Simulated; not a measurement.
# C on W(100): change of the work function

Wanted: Δφ(θ) for C/W(100), starting from the hollow site.

Program: an electronic-structure code. Level of theory: plane-wave DFT, PBE, built-in PAW. Results are calculated unless marked as measured.

### 1. The structure

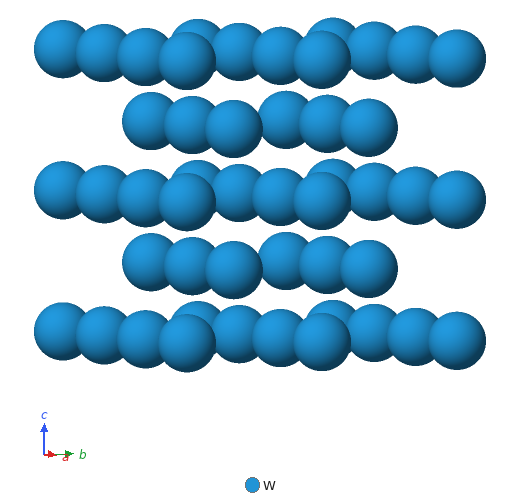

The starting structure, seen from the side, with the c axis up (tungsten blue). 3×2×1 cells are drawn. Some periodic images of atoms are drawn too.

The cell holds 5 atoms: 5 W. Cell: a = 3.160 Å, b = 3.160 Å, c = 24.320 Å, α = 90.0°, β = 90.0°, γ = 90.0°. Vacuum lies along c.

### 2. The clean slab

The bare slab comes first, as the zero from which every change is counted. The two lowest layers are held at bulk places and the upper ones relax. The dipole correction removes the false field that a one-sided slab makes across the periodic vacuum, so each face gets a flat vacuum level of its own.

input.yaml reads:

```yaml
crystal:
  lattice:
    - [3.16, 0.0, 0.0]
    - [0.0, 3.16, 0.0]
    - [0.0, 0.0, 24.32]
  atoms:
    - { symbol: W, position: [0.0, 0.0, 0.3700657895] }
    - { symbol: W, position: [0.5, 0.5, 0.4350328947] }
    - { symbol: W, position: [0.0, 0.0, 0.5] }
    - { symbol: W, position: [0.5, 0.5, 0.5649671053] }
    - { symbol: W, position: [0.0, 0.0, 0.6299342105] }
kpoints:
  mp_grid: { grid: [12, 12, 1] }
hamiltonian:
  xc: pbe
scf:
  occupations: { method: fermi_dirac, width: 0.1 }
  convergence: { dr2_threshold: 1.0e-08 }
efield:
  axis: 3
  dipole_correction: true
  ramp_position: 0.97
  ramp_width: 0.06
relax:
  f_tol: 0.02
  max_steps: 60
  constraints: [{ sites: [0, 1] }]
output:
  write_potential: true
  write_density: true
  volumetric_format: npy
```

The run is started by

```bash
$ dft run input.yaml --threads 4 --pin off --max-ram 16384MiB --backend cpu --events-out ev --progress --plain --runs-dir out
```

Numbers of over 12 decimals in the logs are rounded to 6 here.

The program printed:

```text
Engine: dft, aarch64-unknown-linux-gnu
Pseudopotentials: kind: paw
Pseudopotential: W, paw, valence charge 14, recommended cutoff 420 eV (normal), W.paw
Functional definition: PBE
  parameter kappa = 0.804
  parameter beta = 0.066725
  exchange = pbe_x(kappa = kappa, mu = beta*pi^2/3)
  correlation = pbe_c(beta = beta)
Crystal: 5 atoms, lattice volume = 242.850 Å³
Basis set: ecut = 420 eV, 4785 PW (Γ), exchange–correlation on 48×48×360 points (8 copies of the dense FFT grid, shifted against one another)
Bands: 42, of which v1, the nominal top of the filled ones, is band 35 counted from 1 (34 counted from 0)
Symmetry: 8 space group operations
k-points: 28 of 144
Non-local potential: W, projectors of the file, l = 0: 3, l = 1: 2, l = 2: 2, l = 3: 1
PAW form: soft (Blöchl's): semilocal exchange-correlation on the pseudo side does not see the compensation charge
PAW one-centre angular grid: W, 590 points (default); XC on 64 Gauss nodes
Initial density: superposition of atomic densities (neutral atoms: chi_scale 0, normalization atom), corrected by the library's trained network
Initial wavefunctions: pseudopotential atomic-orbital guess
Functional: x = pbe(κ = 0.804, μ = 0.219515), c = pbe(β = 0.066725)
SCF iter   1: F=—  HF=-51918.951096 eV  |F-HF|=—  |Δ(HF+E_count)|=         —  Δρ=5.95e-3  dr2=2.55e-1  ethr=1.77e-3  p=0.000 e·Å  D=6.81e-15 V/Å  ΔV_dip=-0.00 eV  dr2_dipole=1.36e-7  V_vac-E_F(+/−)=4.35/4.35 eV  ⟨swp⟩=8.6  Hψ=5700  notcnv=0
efield: sawtooth ramp at fractional position 0.9700 (set: `efield.ramp_position`, or a place that a band, a saddle search or an elastic batch's reference lends), width 0.0600; the density the first Hamiltonian is built on has a dipole p = 0.000 e·Å; the dipole correction subtracts the counter field D = 6.81e-15 V/Å, which shifts the + side's vacuum level by -0.00 eV against the − side's; the planar-averaged density in the ramp window peaks in size at 1.3e-5 e/Å³
preconditioner: auto → LDOS  [metal: Δε(μ)=0.012 eV  Ē_g=4.218 eV  σ=0.100 eV  W_gap=0.03  n_scr=44 (ndim 8)  ℏωp=13.1 eV  f_vac=0.578  D(μ)=6.08/eV (n_scr^D=36)  β→1.0]
SCF iter   2: F=—  HF=-51918.934199 eV  |F-HF|=—  |Δ(HF+E_count)|=   1.69e-2  Δρ=4.40e-3  dr2=1.09e-1  ethr=3.64e-4  p=0.000 e·Å  D=4.17e-6 V/Å  ΔV_dip=-0.00 eV  dr2_dipole=3.08e-7  V_vac-E_F(+/−)=4.26/4.26 eV  ⟨swp⟩=2.3  Hψ=2028  notcnv=0
SCF iter   3: F=—  HF=-51918.923002 eV  |F-HF|=—  |Δ(HF+E_count)|=   1.12e-2  Δρ=1.09e-3  dr2=7.42e-3  ethr=1.56e-4  p=0.000 e·Å  D=2.29e-6 V/Å  ΔV_dip=-0.00 eV  dr2_dipole=1.82e-8  V_vac-E_F(+/−)=4.26/4.26 eV  ⟨swp⟩=2.0  Hψ=1782  notcnv=0
SCF iter   4: F=—  HF=-51918.923165 eV  |F-HF|=—  |Δ(HF+E_count)|=   1.63e-4  Δρ=3.17e-4  dr2=3.30e-4  ethr=1.06e-5  p=0.000 e·Å  D=1.72e-6 V/Å  ΔV_dip=-0.00 eV  dr2_dipole=1.10e-9  V_vac-E_F(+/−)=4.24/4.24 eV  ⟨swp⟩=2.3  Hψ=1596  notcnv=0
SCF iter   5: F=—  HF=-51918.923261 eV  |F-HF|=—  |Δ(HF+E_count)|=   9.64e-5  Δρ=1.24e-4  dr2=3.15e-5  ethr=4.72e-7  p=0.000 e·Å  D=1.00e-6 V/Å  ΔV_dip=-0.00 eV  dr2_dipole=1.38e-10  V_vac-E_F(+/−)=4.23/4.23 eV  ⟨swp⟩=3.1  Hψ=2006  notcnv=0
SCF iter   6: F=—  HF=-51918.923293 eV  |F-HF|=—  |Δ(HF+E_count)|=   3.16e-5  Δρ=4.17e-5  dr2=4.78e-6  ethr=4.50e-8  p=0.000 e·Å  D=1.96e-7 V/Å  ΔV_dip=-0.00 eV  dr2_dipole=5.97e-16  V_vac-E_F(+/−)=4.23/4.23 eV  ⟨swp⟩=2.6  Hψ=2033  notcnv=0
SCF iter   7: F=—  HF=-51918.923579 eV  |F-HF|=—  |Δ(HF+E_count)|=   2.87e-4  Δρ=1.09e-5  dr2=2.41e-7  ethr=6.83e-9  p=0.000 e·Å  D=5.72e-8 V/Å  ΔV_dip=-0.00 eV  dr2_dipole=9.73e-12  V_vac-E_F(+/−)=4.23/4.23 eV  ⟨swp⟩=3.0  Hψ=2273  notcnv=0
SCF iter   8: F=—  HF=-51918.923580 eV  |F-HF|=—  |Δ(HF+E_count)|=   8.23e-7  Δρ=2.94e-6  dr2=3.54e-8  ethr=3.44e-10  p=-0.000 e·Å  D=-2.19e-9 V/Å  ΔV_dip=0.00 eV  dr2_dipole=1.09e-13  V_vac-E_F(+/−)=4.23/4.23 eV  ⟨swp⟩=3.1  Hψ=2343  notcnv=0
SCF iter   9: F=-51918.923580 eV  HF=-51918.923580 eV  |F-HF|=8.37e-9  |Δ(HF+E_count)|=   5.98e-8  Δρ=8.67e-7  dr2=5.35e-9  ethr=1.43e-11  p=-0.000 e·Å  D=-1.94e-8 V/Å  ΔV_dip=0.00 eV  dr2_dipole=1.47e-12  V_vac-E_F(+/−)=4.23/4.23 eV  ⟨swp⟩=11.4  Hψ=8999  notcnv=0
SCF 1 converged in 9 iterations: F = -51918.923580 eV  dr2 = 5.35e-9
  greatest PAW one-centre occupation: 1.000 electrons in one spin orbital (limit 2), on the W atom at site 0 (counted from 0), in its partial waves of l = 0
relax step   1: F+E_penalty+E_count = -51918.92358024 eV  Δ(F+E_penalty+E_count) = +0.000e0 eV  max|allowed force component| = 1.592e0 eV/Å  Δτ_max = 0.0000 Å  (9 SCF iters, accepted)
Initial density: handed on by an earlier stage of this run
Initial wavefunctions: those handed on with the density
SCF iter   1: F=—  HF=-51918.860680 eV  |F-HF|=—  |Δ(HF+E_count)|=         —  Δρ=1.54e-2  dr2=6.16e0  ethr=3.10e-3  p=-0.000 e·Å  D=-1.58e-7 V/Å  ΔV_dip=0.00 eV  dr2_dipole=1.87e0  V_vac-E_F(+/−)=4.30/4.30 eV  ⟨swp⟩=6.5  Hψ=3751  notcnv=0
efield: sawtooth ramp at fractional position 0.9700 (set: `efield.ramp_position`, or a place that a band, a saddle search or an elastic batch's reference lends), width 0.0600; the density the first Hamiltonian is built on has a dipole p = -0.000 e·Å; the dipole correction subtracts the counter field D = -1.58e-7 V/Å, which shifts the + side's vacuum level by +0.00 eV against the − side's; the planar-averaged density in the ramp window peaks in size at 1.5e-6 e/Å³
preconditioner: auto → LDOS  [metal: Δε(μ)=0.006 eV  Ē_g=4.379 eV  σ=0.100 eV  W_gap=0.01  n_scr=44 (ndim 8)  ℏωp=13.1 eV  f_vac=0.587  D(μ)=5.24/eV (n_scr^D=14)  β→1.0]
SCF iter   2: F=—  HF=-51918.713984 eV  |F-HF|=—  |Δ(HF+E_count)|=   1.47e-1  Δρ=5.16e-3  dr2=4.47e-1  ethr=3.10e-3  p=0.010 e·Å  D=7.11e-3 V/Å  ΔV_dip=-0.17 eV  dr2_dipole=4.53e-2  V_vac-E_F(+/−)=4.02/4.20 eV  ⟨swp⟩=2.5  Hψ=1825  notcnv=0
SCF iter   3: F=—  HF=-51918.691290 eV  |F-HF|=—  |Δ(HF+E_count)|=   2.27e-2  Δρ=2.17e-3  dr2=7.74e-2  ethr=6.38e-4  p=0.001 e·Å  D=9.34e-4 V/Å  ΔV_dip=-0.02 eV  dr2_dipole=4.37e-3  V_vac-E_F(+/−)=4.21/4.23 eV  ⟨swp⟩=2.5  Hψ=1825  notcnv=0
SCF iter   4: F=—  HF=-51918.684666 eV  |F-HF|=—  |Δ(HF+E_count)|=   6.62e-3  Δρ=4.62e-4  dr2=2.96e-3  ethr=1.11e-4  p=0.004 e·Å  D=2.87e-3 V/Å  ΔV_dip=-0.07 eV  dr2_dipole=7.96e-4  V_vac-E_F(+/−)=4.16/4.23 eV  ⟨swp⟩=2.2  Hψ=1741  notcnv=0
SCF iter   5: F=—  HF=-51918.684365 eV  |F-HF|=—  |Δ(HF+E_count)|=   3.01e-4  Δρ=1.49e-4  dr2=1.60e-4  ethr=4.23e-6  p=0.004 e·Å  D=3.15e-3 V/Å  ΔV_dip=-0.08 eV  dr2_dipole=3.00e-6  V_vac-E_F(+/−)=4.15/4.23 eV  ⟨swp⟩=2.4  Hψ=1933  notcnv=0
[...]
SCF iter   6: F=—  HF=-51919.034438 eV  |F-HF|=—  |Δ(HF+E_count)|=   2.45e-6  Δρ=3.86e-5  dr2=9.60e-6  ethr=8.13e-8  p=0.007 e·Å  D=5.01e-3 V/Å  ΔV_dip=-0.12 eV  dr2_dipole=2.38e-6  V_vac-E_F(+/−)=4.13/4.25 eV  ⟨swp⟩=2.0  Hψ=1754  notcnv=0
SCF iter   7: F=—  HF=-51919.034732 eV  |F-HF|=—  |Δ(HF+E_count)|=   2.94e-4  Δρ=1.68e-5  dr2=1.14e-6  ethr=1.37e-8  p=0.006 e·Å  D=4.83e-3 V/Å  ΔV_dip=-0.12 eV  dr2_dipole=2.79e-7  V_vac-E_F(+/−)=4.13/4.25 eV  ⟨swp⟩=2.3  Hψ=1674  notcnv=0
SCF iter   8: F=—  HF=-51919.034732 eV  |F-HF|=—  |Δ(HF+E_count)|=   3.20e-7  Δρ=6.21e-6  dr2=1.03e-7  ethr=1.62e-9  p=0.006 e·Å  D=4.79e-3 V/Å  ΔV_dip=-0.12 eV  dr2_dipole=1.66e-10  V_vac-E_F(+/−)=4.13/4.25 eV  ⟨swp⟩=2.5  Hψ=1992  notcnv=0
SCF iter   9: F=—  HF=-51919.034733 eV  |F-HF|=—  |Δ(HF+E_count)|=   1.32e-7  Δρ=2.55e-6  dr2=3.68e-8  ethr=1.43e-11  p=0.006 e·Å  D=4.77e-3 V/Å  ΔV_dip=-0.12 eV  dr2_dipole=6.24e-10  V_vac-E_F(+/−)=4.13/4.25 eV  ⟨swp⟩=12.2  Hψ=9836  notcnv=0
SCF iter  10: F=-51919.034733 eV  HF=-51919.034733 eV  |F-HF|=8.15e-9  |Δ(HF+E_count)|=   8.21e-9  Δρ=7.82e-7  dr2=2.91e-9  ethr=1.43e-11  p=0.006 e·Å  D=4.77e-3 V/Å  ΔV_dip=-0.12 eV  dr2_dipole=2.47e-11  V_vac-E_F(+/−)=4.13/4.25 eV  ⟨swp⟩=9.2  Hψ=8766  notcnv=0
SCF 3 converged in 10 iterations: F = -51919.034733 eV  dr2 = 2.91e-9
relax step   3: F+E_penalty+E_count = -51919.03473260 eV  Δ(F+E_penalty+E_count) = -1.112e-1 eV  max|allowed force component| = 2.016e-1 eV/Å  Δτ_max = 0.0990 Å  (10 SCF iters, accepted)
SCF iter   1: F=—  HF=-51919.036582 eV  |F-HF|=—  |Δ(HF+E_count)|=         —  Δρ=7.31e-4  dr2=7.74e-3  ethr=3.62e-4  p=0.006 e·Å  D=4.77e-3 V/Å  ΔV_dip=-0.12 eV  dr2_dipole=1.41e-3  V_vac-E_F(+/−)=4.13/4.25 eV  ⟨swp⟩=1.9  Hψ=1723  notcnv=0
efield: sawtooth ramp at fractional position 0.9700 (set: `efield.ramp_position`, or a place that a band, a saddle search or an elastic batch's reference lends), width 0.0600; the density the first Hamiltonian is built on has a dipole p = 0.006 e·Å; the dipole correction subtracts the counter field D = 4.77e-3 V/Å, which shifts the + side's vacuum level by -0.12 eV against the − side's; the planar-averaged density in the ramp window peaks in size at 2.1e-6 e/Å³
preconditioner: auto → LDOS  [metal: Δε(μ)=0.017 eV  Ē_g=4.256 eV  σ=0.100 eV  W_gap=0.04  n_scr=44 (ndim 8)  ℏωp=13.1 eV  f_vac=0.581  D(μ)=6.09/eV (n_scr^D=36)  β→1.0]
SCF iter   2: F=—  HF=-51919.036463 eV  |F-HF|=—  |Δ(HF+E_count)|=   1.19e-4  Δρ=4.41e-4  dr2=2.28e-3  ethr=1.11e-5  p=0.006 e·Å  D=4.44e-3 V/Å  ΔV_dip=-0.11 eV  dr2_dipole=2.62e-5  V_vac-E_F(+/−)=4.14/4.25 eV  ⟨swp⟩=2.0  Hψ=1771  notcnv=0
SCF iter   3: F=—  HF=-51919.036284 eV  |F-HF|=—  |Δ(HF+E_count)|=   1.79e-4  Δρ=1.27e-4  dr2=1.73e-4  ethr=3.26e-6  p=0.006 e·Å  D=4.65e-3 V/Å  ΔV_dip=-0.11 eV  dr2_dipole=2.42e-8  V_vac-E_F(+/−)=4.14/4.25 eV  ⟨swp⟩=2.1  Hψ=1634  notcnv=0
SCF iter   4: F=—  HF=-51919.036259 eV  |F-HF|=—  |Δ(HF+E_count)|=   2.49e-5  Δρ=2.81e-5  dr2=2.75e-6  ethr=2.47e-7  p=0.006 e·Å  D=4.59e-3 V/Å  ΔV_dip=-0.11 eV  dr2_dipole=2.07e-8  V_vac-E_F(+/−)=4.14/4.25 eV  ⟨swp⟩=3.1  Hψ=1945  notcnv=0
SCF iter   5: F=—  HF=-51919.036537 eV  |F-HF|=—  |Δ(HF+E_count)|=   2.78e-4  Δρ=1.20e-5  dr2=5.50e-7  ethr=3.93e-9  p=0.006 e·Å  D=4.56e-3 V/Å  ΔV_dip=-0.11 eV  dr2_dipole=7.15e-9  V_vac-E_F(+/−)=4.14/4.25 eV  ⟨swp⟩=2.9  Hψ=2276  notcnv=0
SCF iter   6: F=—  HF=-51919.036538 eV  |F-HF|=—  |Δ(HF+E_count)|=   4.48e-7  Δρ=5.04e-6  dr2=1.34e-7  ethr=7.85e-10  p=0.006 e·Å  D=4.56e-3 V/Å  ΔV_dip=-0.11 eV  dr2_dipole=2.24e-9  V_vac-E_F(+/−)=4.14/4.25 eV  ⟨swp⟩=2.3  Hψ=1805  notcnv=0
SCF iter   7: F=—  HF=-51919.036538 eV  |F-HF|=—  |Δ(HF+E_count)|=   1.56e-7  Δρ=1.69e-6  dr2=1.86e-8  ethr=1.91e-10  p=0.006 e·Å  D=4.56e-3 V/Å  ΔV_dip=-0.11 eV  dr2_dipole=2.72e-10  V_vac-E_F(+/−)=4.14/4.25 eV  ⟨swp⟩=2.4  Hψ=1669  notcnv=0
SCF iter   8: F=-51919.036538 eV  HF=-51919.036538 eV  |F-HF|=9.17e-10  |Δ(HF+E_count)|=   2.06e-8  Δρ=2.85e-7  dr2=4.76e-10  ethr=1.43e-11  p=0.006 e·Å  D=4.56e-3 V/Å  ΔV_dip=-0.11 eV  dr2_dipole=4.89e-11  V_vac-E_F(+/−)=4.14/4.25 eV  ⟨swp⟩=11.2  Hψ=8810  notcnv=0
SCF 4 converged in 8 iterations: F = -51919.036538 eV  dr2 = 4.76e-10
relax step   4: F+E_penalty+E_count = -51919.03653794 eV  Δ(F+E_penalty+E_count) = -1.805e-3 eV  max|allowed force component| = 1.013e-2 eV/Å  Δτ_max = 0.0132 Å  (8 SCF iters, accepted)
NSCF: frozen V_eff on 28 k-points
the band table was solved once a step of the walk had ended and its energy, with any forces and stress, was formed, with the checks that follow a solve (5706 applications of the Hamiltonian). They found nothing against the state; the energy, forces and stress were not computed again (output.eigenvalues in the input reference)
WARN: The output density's exchange-correlation potential varies sharply where the density is thin. Do not read a vacuum level from v_tot or v_xc, or from such a field of the output density. On a cell that repeats whose density bears no net charge and no dipole along the vacuum's axis use v_es (v_loc + v_h of the components); under efield.dipole_correction with no amplitude use v_es + v_field, which holds any externa [...]
SCF converged after 8 iterations
Free energy (F): -51919.036538 eV
Harris-Foulkes:  -51919.036538 eV  (|F-HF|=9.17e-10)
Internal energy: -51918.841452 eV  (E = F + TS)
E sigma→0 (E₀):  -51918.938995 eV
Entropy (-TS):   -0.195086 eV (-39.017 meV/atom)
Fermi energy:    4.625999 eV
Dipole field:    D = 0.004553 V/Å  (p = 0.006111 e·Å, saw-weighted, corrected)
Work function:   Φ+ = 4.1402 eV   Φ− = 4.2509 eV
Levels:          The Fermi level and band energies are counted from a zero that moves with the ramp; work functions are not
--- Per-component energies (eV) ---
  E_band       = -1645.874117
  E_kinetic    = 2239.392053
  E_local      = -86026.431704  (includes V_loc(G=0)·N_el)
  E_nonlocal   = 8.030762
  E_hartree    = 41971.393780
  E_xc         = -1327.462600
  E_vxc        = -1184.410986  (∫ρ·V_xc dr)
  E_paw        = -42812.968297  (= ΣΔE_a)
  E_vpaw       = -625.239658  (= ΣTr[D̂ρ^β])
  E_aug_tail   = -0.000292  (compensation charges beyond the density's cutoff)
  E_efield     = 0.000014  (sawtooth field / dipole correction)
  E_vefield    = 0.001484  (∫n·V_field dr)
  E_ewald      = 34029.204834
  E_smearing   = -0.195086  (= −TS)
  E_closure    = -0.000000  (closes the sum)
  Σ components = -51919.036538   (vs F -51919.036538, Δ=0.00e0)
--- Forces (eV/Å), atoms counted from 1 ---
  atom   1  W      0.00000000    -0.00000000     1.17619827
  atom   2  W     -0.00000000     0.00000000    -1.16365842
  atom   3  W      0.00000000     0.00000000     0.00643896
  atom   4  W     -0.00000000     0.00000000    -0.00883341
  atom   5  W     -0.00000000     0.00000000    -0.01013391
  max |Σ_I F_I| component: 1.15e-5 eV/Å
--- Band table (eV; the first three rows and the last of 28) ---
  k-point 0: bands = [... 31 lower, 3.9668, 3.9668, 4.2629, 4.3964, 4.5526, 4.7209, 4.7256, 4.7256, ... 3 higher]
  k-point 1: bands = [... 31 lower, 3.9951, 4.0760, 4.0848, 4.3099, 4.4402, 4.6657, 5.2346, 5.2855, ... 3 higher]
  k-point 2: bands = [... 31 lower, 3.8308, 3.8974, 3.9275, 4.0569, 4.7980, 5.0730, 5.4757, 5.6383, ... 3 higher]
  k-point 27: bands = [... 31 lower, 3.6812, 3.6812, 6.3929, 6.3929, 6.4506, 6.5904, 7.0051, 7.0051, ... 3 higher]
--- Relaxed structure (4 steps of the walk, 3 accepted, 0 SCFs on fresh bases) ---
  F+E_penalty+E_count = -51919.03653794 eV   max|allowed force component| = 1.013e-2 eV/Å
  atoms:
    - { symbol: W, position: [0.0, 0.0, 0.3700657895] }
    - { symbol: W, position: [0.500000, 0.500000, 0.435033] }
    - { symbol: W, position: [0, 0, 0.499966] }
    - { symbol: W, position: [0.500000, 0.500000, 0.567590] }
    - { symbol: W, position: [-5.274927382685451e-18, 0, 0.626407] }
```

Wall time 29 s (4 threads of Arm Neoverse V1, shared host); peak memory 0.63 GiB; 1.8 min of CPU time.

The steps of the relaxation:

```
step  energy less that of the first step (eV)  largest force component (eV/Å)
   1                                   0.0000                          1.5923
   2                                   0.2389                          2.9711
   3                                  -0.1112                          0.2016
   4                                  -0.1130                          0.0101
```

Relaxation step 2 was tried and not accepted.

Forces are held to the 8 operations that the run works with; a distortion that breaks them can't arise in this run.

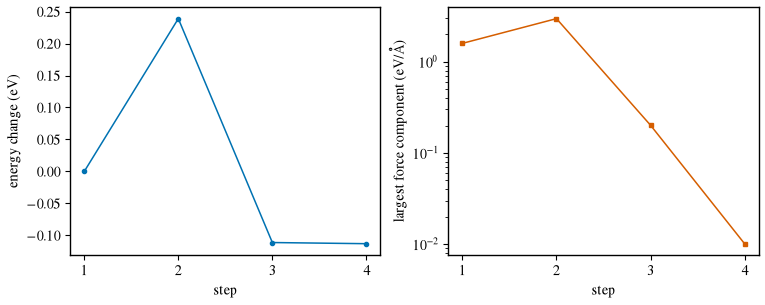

Energy and largest force along the relaxation.

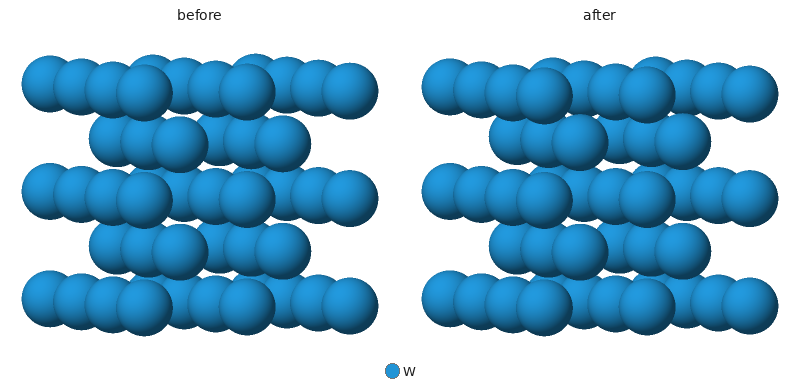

The structure before and after the relaxation, drawn at the same scale.

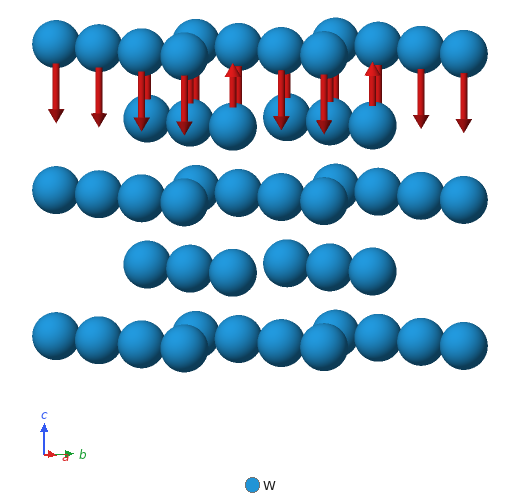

Displacements in the relaxation, exaggerated; the longest in the cell stands for 0.09 Å. 3×2×1 cells are drawn. Some periodic images of atoms are drawn too.

The atoms that moved most (Å):

```
atom     dx     dy      dz  length
  W5  0.000  0.000  -0.086   0.086
  W4  0.000  0.000   0.064   0.064
```

The relaxed structure:

```cif
data_structure
_symmetry_space_group_name_H-M 'P 1'
_symmetry_Int_Tables_number 1
_cell_length_a 3.1600
_cell_length_b 3.1600
_cell_length_c 24.3200
_cell_angle_alpha 90.000
_cell_angle_beta 90.000
_cell_angle_gamma 90.000
_cell_volume 242.85
loop_
_atom_site_label
_atom_site_type_symbol
_atom_site_fract_x
_atom_site_fract_y
_atom_site_fract_z
_atom_site_occupancy
W1 W 0.00000 0.00000 0.37007 1
W2 W 0.50000 0.50000 0.43503 1
W3 W 0.00000 0.00000 0.49997 1
W4 W 0.50000 0.50000 0.56759 1
W5 W 0.00000 0.00000 0.62641 1
```

Numbers from this step:

| Item | Value |
| --- | --- |
| energy at zero smearing | -51918.9390 eV |
| work function, upper face | 4.140 eV |
| work function, lower face | 4.251 eV |
| dipole along the normal | 0.006111 e·Å |
| step between the vacuum levels | -0.1107 eV |

Running mean over 1.58 Å of the planar mean; the ramp of the sawtooth is left out. Table of electron's electrostatic potential energy less the Fermi level by z:

```
z (Å)  electron's electrostatic potential energy less the Fermi level (eV)
    3                                                                 4.25
    4                                                                 4.25
    5                                                                 4.24
    6                                                                 4.16
    7                                                                 3.41
    8                                                                -2.58
    9                                                                -11.3
   10                                                                -12.4
   11                                                                -12.6
   12                                                                -12.6
   13                                                                -12.0
   14                                                                -13.4
   15                                                                -13.0
   16                                                                -5.21
   17                                                                 2.77
   18                                                                 3.99
   19                                                                 4.12
   20                                                                 4.14
   21                                                                 4.14
```

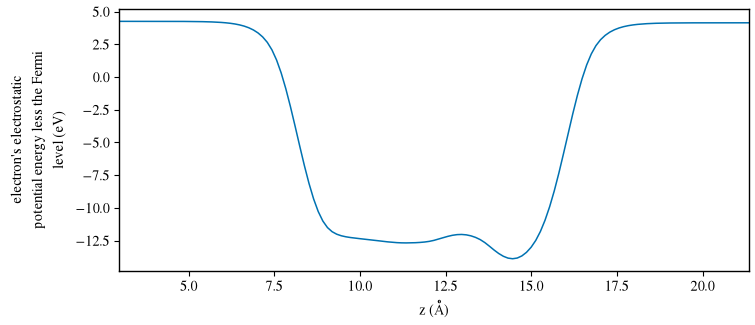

Electron's electrostatic potential energy less the Fermi level against z.

The relaxation took 4 steps and lowered the energy by 0.11 eV; the largest force on the free atoms ends at 0.010 eV/Å.

The work function of the upper face is 4.14 eV.

(Continued in part 2 of 4.)

[Logs are printed without paths, hosts, clocks, repeated set-up lines and the standing remarks that a program may print on its own settings, such as how far it seeks lower states.]

[Hosts, paths, dates, database ids (printed as entryN), source tags and the programs' standing remarks are cut or masked in the printed files.]

[Maps of the electrostatic potential energy from the program leave out the sawtooth potential of an applied field or a dipole correction, so their vacuum need not be flat; planar profiles and work functions include it.]
